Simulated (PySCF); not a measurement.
# CH5N2OSi: property calculation

- system: CH5N2OSi, multiplicity 2, SMILES [NH][SiH2]C(N)=O
- method: r2SCAN/cc-pVDZ, UKS (PySCF 2.14.0)

The geometry comes from this level: GFN2-xTB.

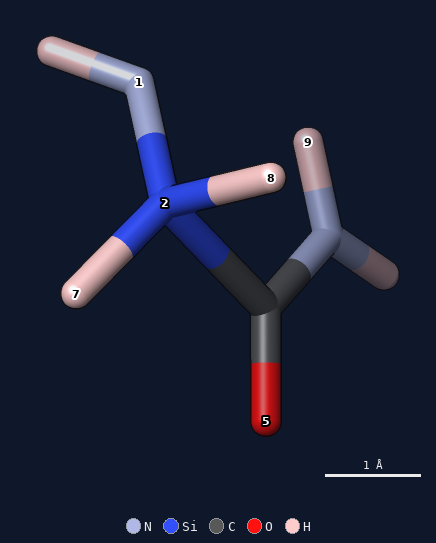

Figure 1. The input geometry (stick view, seen at a tilt; atoms are numbered from 1 in the order of the input). Bond lengths as drawn: C–N 1.32 Å, C–O 1.20 Å, C–Si 2.01 Å, H–N 1.01 Å, H–Si 1.46 to 1.47 Å and N–Si 1.65 Å.

## Results in brief

| quantity | value |
| --- | --- |
| outcome | converged |
| total energy | −515.151712 hartree |
| basis functions | 99 |
| ⟨S²⟩ | 0.761 |
| dipole moment | 2.21 D |
| hardware | 1 thread of Arm Neoverse V2, 24 GiB of memory available, shared host |
| wall time | 96 s |
| peak memory | 0.55 GiB |

## Input (calc.py)
```python
from pyscf import gto, dft

molecule = gto.M(
    atom='input.xyz',
    charge=0,
    verbose=3,
    max_memory=1860,
    spin=1,
    basis='cc-pvdz',
)

mf = dft.UKS(molecule)
mf.xc = 'r2scan'
mf = mf.density_fit(auxbasis='cc-pvtz-jkfit')
mf.conv_tol = 1e-10
mf.grids.level = 4
mf.kernel()
if not mf.converged:
    mf = mf.newton().run(mf.mo_coeff, mf.mo_occ)

energy = mf.e_tot
print('Final energy', energy)
dip = mf.dip_moment()
pop, q = mf.mulliken_pop()
quad = mf.quad_moment()
```

## File input.xyz
```
10
CH5N2OSi
N     -1.684880    -0.157170    -0.176920
Si    -0.365640    -1.128560    -0.353110
C      1.007920     0.309360    -0.065640
N      0.567140     1.261820     0.732800
O      2.088990     0.174690    -0.567440
H     -2.393150    -0.028000    -0.881800
H      0.118150    -1.855570    -1.523230
H     -0.071710    -1.874390     0.876250
H     -0.412240     1.244100     0.976810
H      1.145410     2.053710     0.982280
```

Launched with:
```bash
OMP_NUM_THREADS=1 python calc.py
```

## What the program printed
```
WARN: HOMO -0.264224136142614 >= LUMO -0.264224136142614

converged SCF energy = -515.151711668138  <S^2> = 0.76067672  2S+1 = 2.0106484
Final energy -515.1517116681375
Dipole moment(X, Y, Z, Debye): -1.51482,  1.47366,  0.64420
 ** Mulliken pop       alpha | beta **
pop of  0 N 1s        1.00469 | 1.00408
pop of  0 N 2s        0.40265 | 0.38165
pop of  0 N 3s        0.39669 | 0.38836
pop of  0 N 2px       0.43736 | 0.29049
pop of  0 N 2py       0.46570 | 0.28842
pop of  0 N 2pz       0.44332 | 0.36375
pop of  0 N 3px       0.23026 | 0.14612
pop of  0 N 3py       0.33404 | 0.21830
pop of  0 N 3pz       0.29778 | 0.25062
pop of  0 N 3dxy      0.00100 | 0.00155
pop of  0 N 3dyz      0.00097 | 0.00080
pop of  0 N 3dz^2     0.00136 | 0.00102
pop of  0 N 3dxz      0.00216 | 0.00221
pop of  0 N 3dx2-y2    0.00092 | 0.00121
pop of  1 Si 1s        0.99998 | 0.99998
pop of  1 Si 2s        1.01251 | 1.01247
pop of  1 Si 3s        0.37822 | 0.38389
pop of  1 Si 4s        0.13795 | 0.15773
pop of  1 Si 2px       1.00197 | 1.00196
pop of  1 Si 2py       1.00174 | 1.00173
pop of  1 Si 2pz       1.00120 | 1.00121
pop of  1 Si 3px       0.23244 | 0.24381
pop of  1 Si 3py       0.24315 | 0.26230
pop of  1 Si 3pz       0.25976 | 0.26849
pop of  1 Si 4px       0.06728 | 0.08120
pop of  1 Si 4py       0.09799 | 0.11989
pop of  1 Si 4pz       0.13470 | 0.15059
pop of  1 Si 3dxy      0.05774 | 0.03511
pop of  1 Si 3dyz      0.04359 | 0.03948
pop of  1 Si 3dz^2     0.02385 | 0.02272
pop of  1 Si 3dxz      0.03589 | 0.03625
pop of  1 Si 3dx2-y2    0.03439 | 0.02641
pop of  2 C 1s        1.00567 | 1.00553
pop of  2 C 2s        0.36166 | 0.34424
pop of  2 C 3s        0.23865 | 0.20486
pop of  2 C 2px       0.38328 | 0.34319
pop of  2 C 2py       0.35384 | 0.31950
pop of  2 C 2pz       0.29505 | 0.29383
pop of  2 C 3px       0.09244 | 0.09630
pop of  2 C 3py       0.11190 | 0.11113
pop of  2 C 3pz       0.10891 | 0.11036
pop of  2 C 3dxy      0.02973 | 0.02487
pop of  2 C 3dyz      0.01209 | 0.01036
pop of  2 C 3dz^2     0.01979 | 0.01912
pop of  2 C 3dxz      0.01819 | 0.01781
pop of  2 C 3dx2-y2    0.01738 | 0.01781
pop of  3 N 1s        1.00515 | 1.00513
pop of  3 N 2s        0.37397 | 0.37083
pop of  3 N 3s        0.28203 | 0.28229
pop of  3 N 2px       0.40216 | 0.39492
pop of  3 N 2py       0.40695 | 0.39619
pop of  3 N 2pz       0.44116 | 0.44362
pop of  3 N 3px       0.15053 | 0.15082
pop of  3 N 3py       0.18759 | 0.18738
pop of  3 N 3pz       0.28009 | 0.28308
pop of  3 N 3dxy      0.00272 | 0.00255
pop of  3 N 3dyz      0.00193 | 0.00174
pop of  3 N 3dz^2     0.00186 | 0.00182
pop of  3 N 3dxz      0.00152 | 0.00145
pop of  3 N 3dx2-y2    0.00307 | 0.00270
pop of  4 O 1s        1.00432 | 1.00412
pop of  4 O 2s        0.43397 | 0.42791
pop of  4 O 3s        0.44111 | 0.44256
pop of  4 O 2px       0.47488 | 0.43520
pop of  4 O 2py       0.53421 | 0.44395
pop of  4 O 2pz       0.46779 | 0.44925
pop of  4 O 3px       0.23607 | 0.23065
pop of  4 O 3py       0.32113 | 0.28357
pop of  4 O 3pz       0.28326 | 0.27663
pop of  4 O 3dxy      0.00215 | 0.00219
pop of  4 O 3dyz      0.00046 | 0.00049
pop of  4 O 3dz^2     0.00142 | 0.00144
pop of  4 O 3dxz      0.00304 | 0.00303
pop of  4 O 3dx2-y2    0.00249 | 0.00251
pop of  5 H 1s        0.34868 | 0.36768
pop of  5 H 2s        0.05338 | 0.06180
pop of  5 H 2px       0.01203 | 0.01007
pop of  5 H 2py       0.00835 | 0.00636
pop of  5 H 2pz       0.01166 | 0.01045
pop of  6 H 1s        0.36650 | 0.36996
pop of  6 H 2s        0.16144 | 0.16541
pop of  6 H 2px       0.00129 | 0.00136
pop of  6 H 2py       0.00189 | 0.00197
pop of  6 H 2pz       0.00366 | 0.00373
pop of  7 H 1s        0.38696 | 0.34370
pop of  7 H 2s        0.17635 | 0.14374
pop of  7 H 2px       0.00078 | 0.00089
pop of  7 H 2py       0.00163 | 0.00184
pop of  7 H 2pz       0.00390 | 0.00371
pop of  8 H 1s        0.34750 | 0.34892
pop of  8 H 2s        0.05341 | 0.05718
pop of  8 H 2px       0.01790 | 0.01786
pop of  8 H 2py       0.00563 | 0.00548
pop of  8 H 2pz       0.00715 | 0.00715
pop of  9 H 1s        0.35923 | 0.35524
pop of  9 H 2s        0.06277 | 0.05584
pop of  9 H 2px       0.00927 | 0.00917
pop of  9 H 2py       0.01249 | 0.01240
pop of  9 H 2pz       0.00727 | 0.00735
In total            24.00000 | 23.00000
 ** Mulliken atomic charges   ( Nelec_alpha | Nelec_beta ) **
charge of  0N =     -0.35751  (     4.01892      3.33859 )
charge of  1Si =      0.39044  (     6.76434      6.84522 )
charge of  2C =      0.03249  (     3.04858      2.91893 )
charge of  3N =     -0.06527  (     3.54075      3.52453 )
charge of  4O =     -0.20980  (     4.20630      4.00350 )
charge of  5H =      0.10955  (     0.43410      0.45635 )
charge of  6H =     -0.07721  (     0.53478      0.54243 )
charge of  7H =     -0.06349  (     0.56961      0.49387 )
charge of  8H =      0.13183  (     0.43158      0.43658 )
charge of  9H =      0.10897  (     0.45103      0.44000 )
Traceless quadrupole moment (Debye*A):
```
